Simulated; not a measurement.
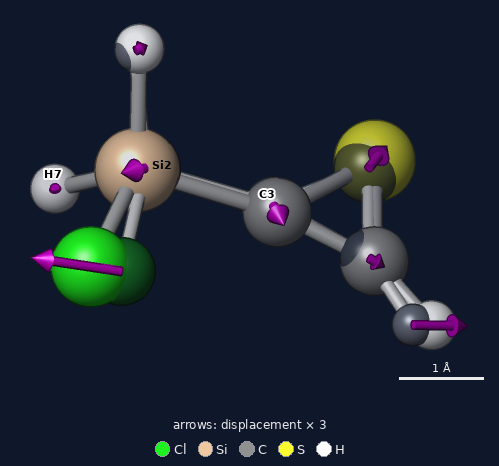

A relaxation of C2H3ClSSi (coarse preliminary run). The starting structure is drawn faded, the final one solid; purple arrows show the displacements, magnified 3 times. The two geometries are superimposed by the best rigid fit.

Style: ball-and-stick. Shown from a free direction.

The start comes from a force field.

The calculation used RKS PBE-D4/def2-SVP. Set-up: force threshold 0.03 eV/Å; at most 200 steps.

**Which element moves most?**

Chlorine: up to 0.40 Å, against 0.27 Å for hydrogen.

**What did the optimiser do to the structure, and how much energy did it gain?**

The atom that moves furthest after the best rigid fit is the Cl atom (0.40 Å). Largest moves by element: Cl 0.40 Å, H 0.27 Å, S 0.18 Å, Si 0.14 Å, C 0.14 Å. Some distances before and after: C–S 1.730 → 1.967 Å, C–S 1.631 → 1.792 Å, C–Si 1.693 → 1.836 Å, Cl–Si 2.015 → 2.079 Å. Bond angles that change, for instance: S–C–H 147.0° → 136.9°, Si–C–C 156.9° → 164.7°, Si–C–S 139.6° → 132.7°. The energy falls by 1.094 eV in 7 accepted moves (8 points after the start). Largest force component: 7.4 eV/Å at the start, 0.0088 eV/Å at the end. The line search rejected the trial step at point 3 of the run, counted from 0.

A run of the calculation behind this (8 atoms in its input) took 19 s (wall time) on 2 threads of Arm Neoverse V1. Launch command: `dft run in.yaml --threads 2 --pin off --events-out ev --progress --plain --max-ram 4352MiB`. The host was shared, so the time is rough. The program was a development build.
